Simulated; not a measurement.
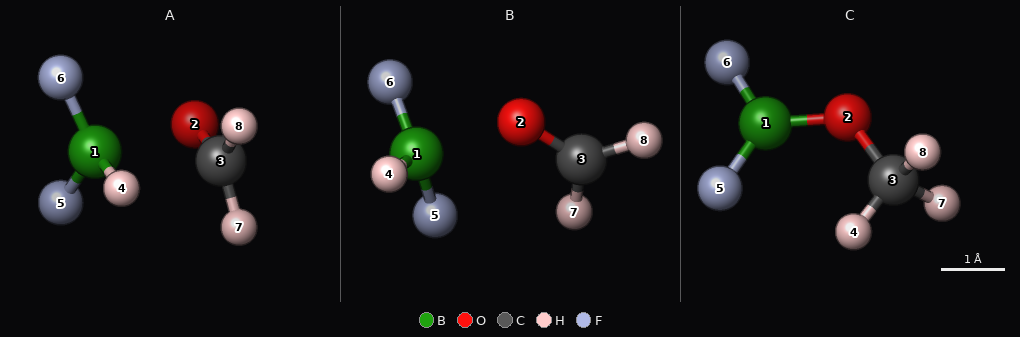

Three geometries of CH3BF2O: a saddle point and the two minima that it joins, in shuffled order. The picture is a ball-and-stick view, seen at a tilt. Sticks join atoms that are closer than about 1.2 times the sum of their covalent radii (a little more with hydrogen).

Stationary points at PBE0-D4/def2-TZVP, single-point energies with CCSD(T)/CBS (def2-TZVPP where no basis is named). The energies are electronic, without zero-point or thermal terms, and both ends are the minima reached downhill from the saddle, with any fragments still in contact. CCSD(T)/CBS stands for a frozen-core estimate: MP2 correlation extrapolated from def2-TZVPP and def2-QZVPP, CCSD(T) minus MP2 from the smaller set.

Q: Identify the saddle point and describe the reaction.

A: Frame A is the saddle point. From C over the saddle to B, a bond forms: B1–H4 (2.55 → 1.25 → 1.20 Å). A bond breaks: C3–H4 (1.09 → 1.82 → 3.23 Å). Bonds that stay but change much: B1–O2 (1.34 → 1.82 → 1.83 Å). The saddle has one imaginary mode, 546i cm⁻¹. With CCSD(T)/CBS the barrier is 316.5 kJ/mol from C and 110.6 kJ/mol from B, and B lies 205.9 kJ/mol above C.

Run times: 3 of the runs behind this (PBE0-D4/def2-TZVP vibrational analysis; inputs of 8 atoms) needed 54 to 55 s of wall time each, on 4 threads (processor not recorded). The program was a development build.
